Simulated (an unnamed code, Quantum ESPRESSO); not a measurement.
# Al(100), 3 layers, 2×2 cell, Cu on a top site: simulated STM images, part 3 of 4

Aim: filled- and empty-state images of Al(100), 3 layers, 2×2 cell, Cu on a top site in the Tersoff-Hamann picture.

Quantum ESPRESSO 7.5; plane-wave DFT, LDA, GBRV ultrasoft pseudopotentials; geometry and cross-check by the unnamed code with PAW datasets.

So far. Step 2 (Relaxation with the unnamed code): The relaxation lowers the energy by 38 meV an atom. Held were the atoms numbered 1, 2, 3 and 4; the forces quoted are those on the free ones. Step 4 (Electrostatic potential): The vacuum slopes by 48 meV/Å, alike on both sides: the field of the images of an uncorrected polar slab, so these levels are no clean work functions.

**5. Non-self-consistent run on a denser mesh**

An energy window needs more k-points and empty bands than the ground state, and tightly converged tails in the vacuum.

nscf.in

```
&control
  prefix = 'nscf'
  outdir = './out'
  pseudo_dir = './pseudo'
  calculation = 'nscf'
/
&system
  ibrav = 0
  nat = 13
  ntyp = 2
  ecutwfc = 40
  ecutrho = 200
  occupations = 'smearing'
  smearing = 'gaussian'
  degauss = 0.01
  nbnd = 41
/
&electrons
  conv_thr = 1e-09
  mixing_beta = 0.4
  electron_maxstep = 120
  mixing_mode = 'local-TF'
  diago_full_acc = .true.
/
ATOMIC_SPECIES
  Al  26.9815  al_lda_v1.uspp.F.UPF
  Cu  63.5460  cu_lda_v1.2.uspp.F.UPF
CELL_PARAMETERS angstrom
  5.72756492760000 0.00000000000000 0.00000000000000
  0.00000000000000 5.72756492760000 0.00000000000000
  0.00000000000000 0.00000000000000 21.05000000000000
ATOMIC_POSITIONS crystal
  Al  0.000000000000 0.000000000000 0.356294536800
  Al  0.000000000000 0.500000000000 0.356294536800
  Al  0.500000000000 0.000000000000 0.356294536800
  Al  0.500000000000 0.500000000000 0.356294536800
  Al  0.254406081544 0.254406081544 0.447677516497
  Al  0.254406081544 0.745593918456 0.447677516497
  Al  0.745593918456 0.254406081544 0.447677516497
  Al  0.745593918456 0.745593918456 0.447677516497
  Al  0.000000000000 0.000000000000 0.526801988216
  Al  -0.000000000000 0.500000000000 0.542447949782
  Al  0.500000000000 0.000000000000 0.542447949782
  Al  0.500000000000 0.500000000000 0.543660464530
  Cu  0.000000000000 0.000000000000 0.634084986842
K_POINTS automatic
  8 8 1 0 0 0
```

On the command line:

```bash
> cp -r out/scf.save out/nscf.save
> cp out/scf.xml out/nscf.xml
> OMP_NUM_THREADS=1 mpirun -n 4 pw.x -nk 1 -in nscf.in > nscf.out
```

Output:

```text
[banner, memory and clock lines left out]
Program PWSCF v.7.5 starts
[citation notice left out]

[...]
Message from routine setup:
[...]
bravais-lattice index     =            0
     lattice parameter (alat)  =      10.8235  a.u.
     unit-cell volume          =    4660.0303 (a.u.)^3
     number of atoms/cell      =           13
     number of atomic types    =            2
     number of electrons       =        55.00
     number of Kohn-Sham states=           41
     kinetic-energy cutoff     =      40.0000  Ry
     charge density cutoff     =     200.0000  Ry
     Exchange-correlation= SLA  PZ   NOGX NOGC
                           (   1   1   0   0   0   0   0)

[...]
PseudoPot. # 1 for Al read from file:
     ./pseudo/al_lda_v1.uspp.F.UPF
     Pseudo is Ultrasoft + core correction, Zval =  3.0
     Generated by new atomic code, or converted to UPF format
     Using radial grid of  893 points,  3 beta functions with:
                l(1) =   0
                l(2) =   1
                l(3) =   2
     Q(r) pseudized with  8 coefficients,  rinner =    0.900   0.900   0.900
                                                       0.900   0.900

     PseudoPot. # 2 for Cu read from file:
     ./pseudo/cu_lda_v1.2.uspp.F.UPF
     Pseudo is Ultrasoft + core correction, Zval = 19.0
     Generated by new atomic code, or converted to UPF format
     Using radial grid of  867 points,  6 beta functions with:
                l(1) =   0
                l(2) =   0
                l(3) =   1
                l(4) =   1
                l(5) =   2
                l(6) =   2
     Q(r) pseudized with  8 coefficients,  rinner =    1.150   1.150   1.150
                                                       1.150   1.150

     atomic species   valence    mass     pseudopotential
     Al                3.00    26.98150     Al( 1.00)
     Cu               19.00    63.54600     Cu( 1.00)

      8 Sym. Ops. (no inversion) found

[...]
number of k points=    15  Gaussian smearing, width (Ry)=  0.0100
[...]
Dense  grid:   222647 G-vectors     FFT dimensions: (  50,  50, 180)

     Smooth grid:   159217 G-vectors     FFT dimensions: (  45,  45, 162)

     The potential is recalculated from file :
     ./out/nscf.save/charge-density

     negative rho (up, down):  6.603E-04 0.000E+00
     Starting wfcs are   61 randomized atomic wfcs

     Band Structure Calculation
     Davidson diagonalization with overlap
     c_bands:  1 eigenvalues not converged
     c_bands:  1 eigenvalues not converged

     ethr =  1.82E-12,  avg # of iterations = 78.7

     End of band structure calculation

          k = 0.0000 0.0000 0.0000 ( 19917 PWs)   bands (ev):

  -111.5765 -69.6100 -69.3664 -69.3664 -10.8434  -8.4827  -6.6239  -6.4075
    -6.3266  -6.3266  -5.2425  -4.3955  -4.1549  -4.0594  -4.0594  -3.0331
    -2.8839  -2.8839  -2.6445  -2.6445  -2.5894  -2.5514  -2.5422  -1.5726
    -1.3097  -1.0780  -1.0030  -0.4797  -0.4797  -0.1506  -0.1506   0.1004
     0.9440   1.0522   1.5277   1.6909   2.4347   2.4347   2.4799   2.8692
     2.8692

          k = 0.0000 0.1250 0.0000 ( 19896 PWs)   bands (ev):

  -111.5765 -69.6100 -69.3664 -69.3664 -10.7734  -8.4154  -7.4515  -6.4473
    -6.2590  -5.2752  -5.2324  -5.0834  -4.2189  -4.0019  -3.3552  -3.2613
    -3.2161  -2.9458  -2.7773  -2.7132  -2.5381  -2.5368  -2.5002  -1.7093
    -1.0906  -0.9558  -0.9279  -0.8757  -0.4915  -0.0987   0.0864   0.5720
     1.0502   1.5160   1.6378   1.6915   2.0062   2.3719   2.5223   2.7373
     3.1960

[...]
the Fermi energy is    -0.3326 ev
     (compare with:    -0.4738 eV, computed in scf)

[...]
```

This step gave:

| Item | Value |
| --- | --- |
| Fermi energy | -0.3326 eV |

**6. Image for the window -0.5 to 0 eV**

plot_num = 10 sums |ψ|² between emin and emax. In the Tersoff-Hamann picture the current is taken as proportional to this sum, best at low bias; filled states show at negative sample bias.

ildos0.in

```
&inputpp
  prefix = 'nscf'
  outdir = './out'
  filplot = 'ildos0.dat'
  plot_num = 10
  emin = -0.8326
  emax = -0.3326
/
```

On the command line:

```bash
> OMP_NUM_THREADS=1 mpirun -n 4 pp.x -in ildos0.in > ildos0.out
```

Output:

```text
[banner, memory and clock lines left out]
Program POST-PROC v.7.5 starts

          URL

     ./out/nscf.save/

     IMPORTANT: XC functional enforced from input :
     Exchange-correlation= PZ
                           (   1   1   0   0   0   0   0)
     Any further DFT definition will be discarded
     Please, verify this is what you really want

     negative rho (up, down):  6.603E-04 0.000E+00

     Calling punch_plot, plot_num =  10
     Writing data to file  ildos0.dat
     Message from routine chdens:
     namelist plot not found or invalid, exiting
```

This step gave:

| Property | Result |
| --- | --- |
| corrugation, -0.5 to 0 eV, current set at 2.5 Å | 1.139 Å |
| decay constant κ of the states from -0.5 to 0 eV (the density falls as exp(−2κz)) | 1.186 Å⁻¹ |

Window -0.5 to 0 eV. Planar mean of the window's density against height over the top atom:

| height over the top atom (Å) | planar mean of the window's density (e/Å³) |
| --- | --- |
| 1.50 | 4.7e-4 |
| 1.70 | 3.1e-4 |
| 1.90 | 2.1e-4 |
| 2.10 | 1.3e-4 |
| 2.30 | 8.5e-5 |
| 2.50 | 5.4e-5 |
| 2.70 | 3.4e-5 |
| 2.90 | 2.2e-5 |
| 3.10 | 1.4e-5 |
| 3.30 | 8.3e-6 |
| 3.50 | 5.1e-6 |
| 3.70 | 3.1e-6 |
| 3.90 | 2.0e-6 |
| 4.10 | 1.3e-6 |
| 4.30 | 8.3e-7 |
| 4.50 | 5.0e-7 |
| 4.70 | 2.5e-7 |
| 4.90 | 1.0e-7 |

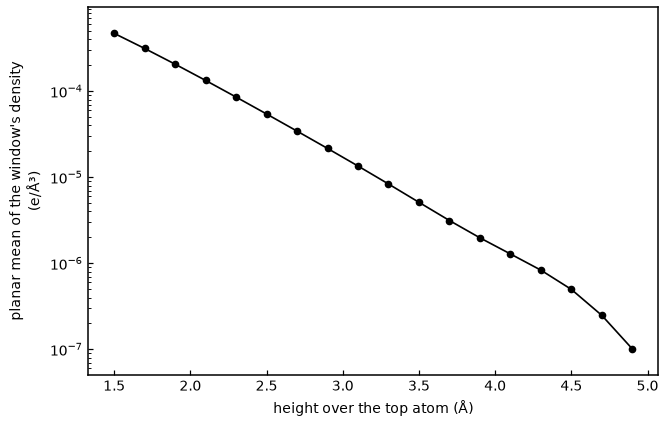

Planar mean of the window's density against height over the top atom.

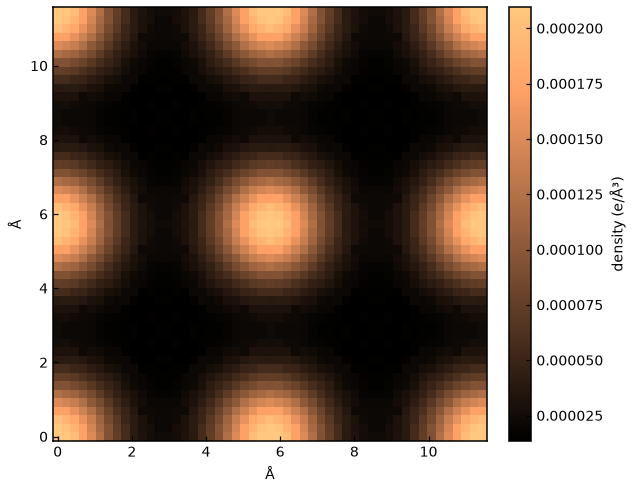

Density over a1 and a2. Window -0.5 to 0 eV about the Fermi level; constant height, 2.5 Å over the top atom. The cell is repeated, with its origin at the lower left corner.

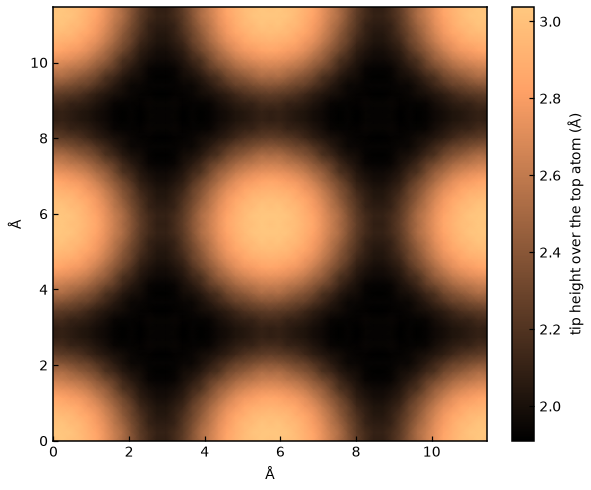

Tip height over the top atom over a1 and a2. Window -0.5 to 0 eV about the Fermi level; constant current, set by the mean density at 2.5 Å. The cell is repeated, with its origin at the lower left corner.

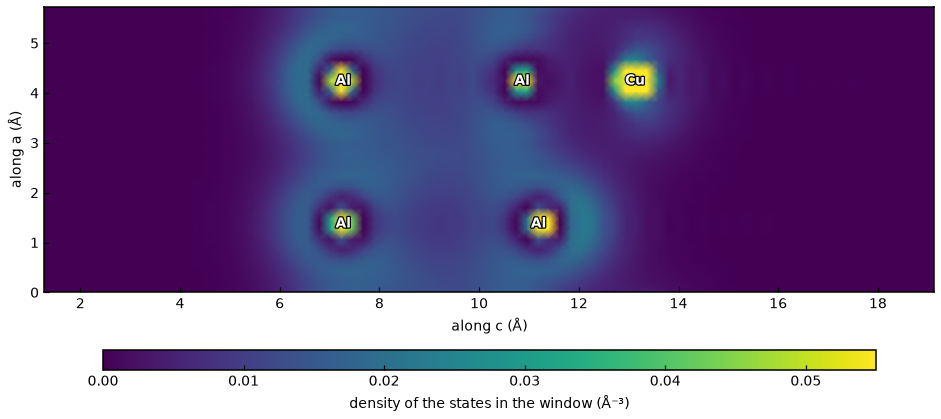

Density of the states in the window in the ca plane at fractional y = 0.000, with atoms of Al and Cu within 0.2 Å of it. The map starts off the cell's origin, so that atoms lie inside it. The far vacuum is left out of the map.

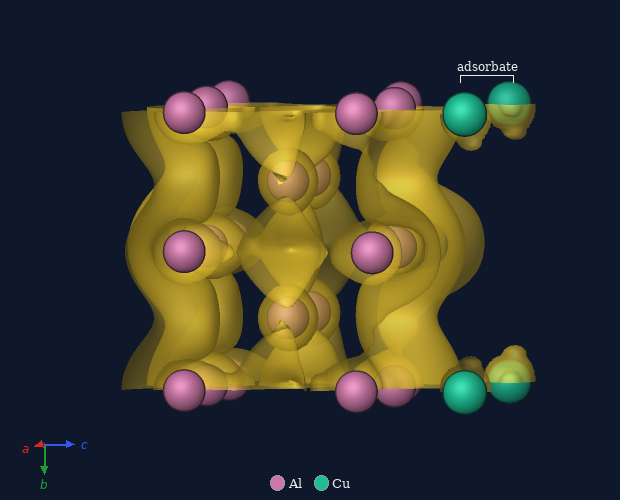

Surface of density of the states in the window = 0.012 Å⁻³, which holds about 70 % of the integral of its size.

Shared out to the nearest atoms, the density of the states in the window (by size) has 95 % on Al; its largest share on one atom is 10 % (Al4), and it takes 10 of the 13 atoms to pass 80 %.

**7. Image for the window 0 to 0.5 eV**

ildos1.in

```
&inputpp
  prefix = 'nscf'
  outdir = './out'
  filplot = 'ildos1.dat'
  plot_num = 10
  emin = -0.3326
  emax = 0.1674
/
```

On the command line:

```bash
> OMP_NUM_THREADS=1 mpirun -n 4 pp.x -in ildos1.in > ildos1.out
```

Read from the output:

| Item | Value |
| --- | --- |
| corrugation, 0 to 0.5 eV, current set at 3.5 Å | 1.907 Å |
| decay constant κ of the states from 0 to 0.5 eV (the density falls as exp(−2κz)) | 0.9813 Å⁻¹ |

Window 0 to 0.5 eV. Table of planar mean of the window's density by height over the top atom:

| height over the top atom (Å) | planar mean of the window's density (e/Å³) |
| --- | --- |
| 1.50 | 0.00279 |
| 1.70 | 0.00202 |
| 1.90 | 0.00143 |
| 2.10 | 0.00100 |
| 2.30 | 6.9e-4 |
| 2.50 | 4.8e-4 |
| 2.70 | 3.3e-4 |
| 2.90 | 2.2e-4 |
| 3.10 | 1.5e-4 |
| 3.30 | 1.0e-4 |
| 3.50 | 6.8e-5 |
| 3.70 | 4.6e-5 |
| 3.90 | 3.1e-5 |
| 4.10 | 2.1e-5 |
| 4.30 | 1.4e-5 |
| 4.50 | 9.4e-6 |
| 4.70 | 6.3e-6 |
| 4.90 | 4.2e-6 |

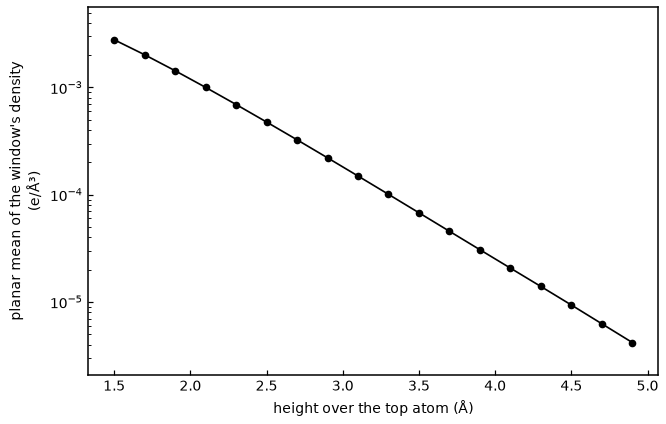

Planar mean of the window's density against height over the top atom.

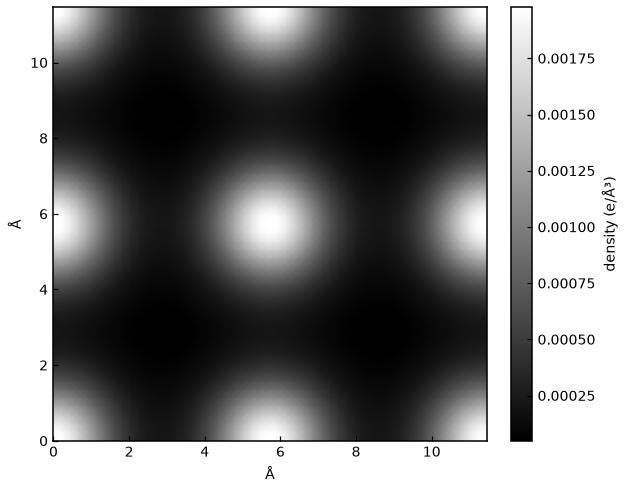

Density over a1 and a2. Window 0 to 0.5 eV about the Fermi level; constant height, 2.5 Å over the top atom. The cell is repeated, with its origin at the lower left corner.

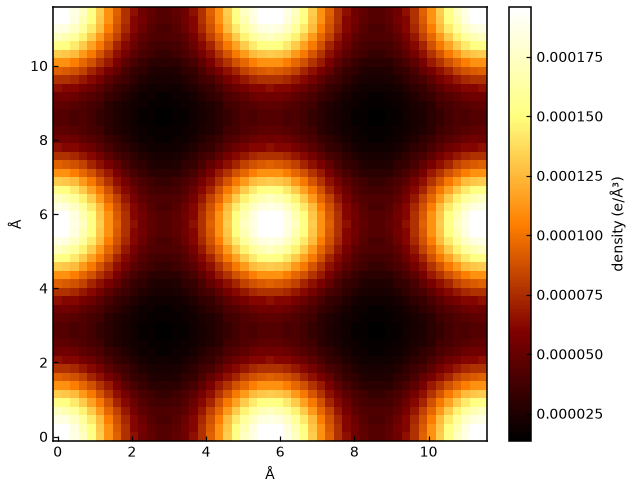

Density over a1 and a2. Window 0 to 0.5 eV about the Fermi level; constant height, 3.5 Å over the top atom. The cell is repeated, with its origin at the lower left corner.

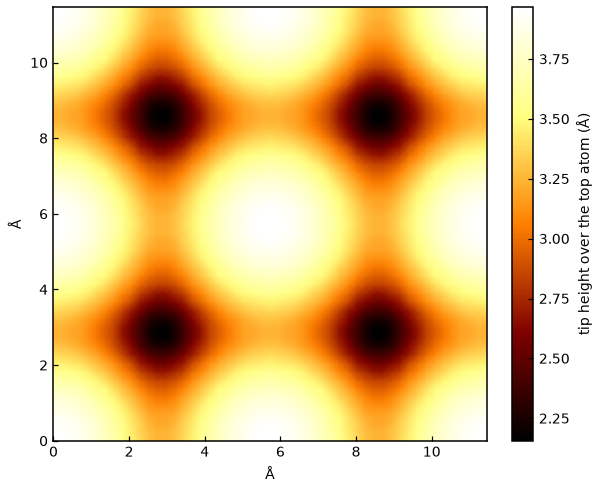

Tip height over the top atom over a1 and a2. Window 0 to 0.5 eV about the Fermi level; constant current, set by the mean density at 3.5 Å. The cell is repeated, with its origin at the lower left corner.

**8. Image for the window -1.5 to 0 eV**

ildos2.in

```
&inputpp
  prefix = 'nscf'
  outdir = './out'
  filplot = 'ildos2.dat'
  plot_num = 10
  emin = -1.8326
  emax = -0.3326
/
```

On the command line:

```bash
> OMP_NUM_THREADS=1 mpirun -n 4 pp.x -in ildos2.in > ildos2.out
```

Read from the output:

```
corrugation, -1.5 to 0 eV, current set at 2.5 Å                                   : 1.188 Å
decay constant κ of the states from -1.5 to 0 eV (the density falls as exp(−2κz)) : 1.217 Å⁻¹
```

Window -1.5 to 0 eV. The planar mean of the window's density by height over the top atom:

| height over the top atom (Å) | planar mean of the window's density (e/Å³) |
| --- | --- |
| 1.50 | 0.00157 |
| 1.70 | 0.00103 |
| 1.90 | 6.7e-4 |
| 2.10 | 4.3e-4 |
| 2.30 | 2.7e-4 |
| 2.50 | 1.7e-4 |
| 2.70 | 1.1e-4 |
| 2.90 | 6.6e-5 |
| 3.10 | 4.1e-5 |
| 3.30 | 2.5e-5 |
| 3.50 | 1.5e-5 |
| 3.70 | 9.2e-6 |
| 3.90 | 5.7e-6 |
| 4.10 | 3.7e-6 |
| 4.30 | 2.4e-6 |
| 4.50 | 1.4e-6 |
| 4.70 | 6.8e-7 |
| 4.90 | 2.4e-7 |

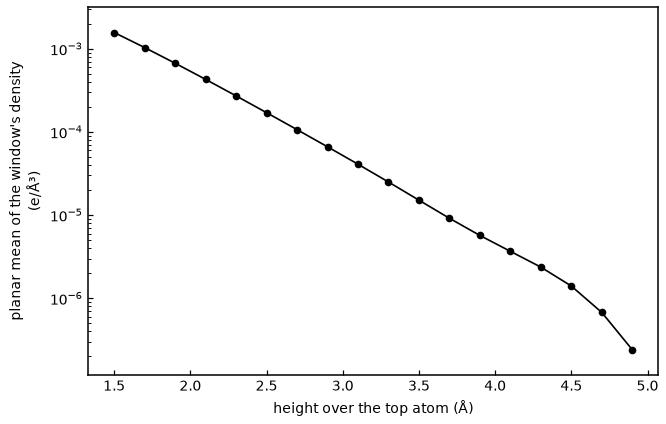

Planar mean of the window's density against height over the top atom.

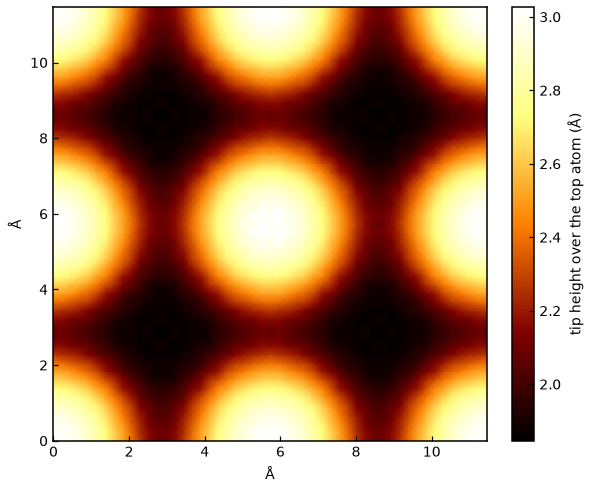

Tip height over the top atom over a1 and a2. Window -1.5 to 0 eV about the Fermi level; constant current, set by the mean density at 2.5 Å. The cell is repeated, with its origin at the lower left corner.

(Part 3 of 4 ends here.)

[Logs are printed without paths, hosts, clocks, repeated set-up lines and the standing remarks that a program may print on its own settings, such as how far it seeks lower states.]

[Hosts, paths, dates, database ids (printed as entryN), source tags and the programs' standing remarks are cut or masked in the printed files.]

[Maps of the electrostatic potential energy from the unnamed code leave out the sawtooth potential of an applied field or a dipole correction, so their vacuum need not be flat; planar profiles and work functions include it.]
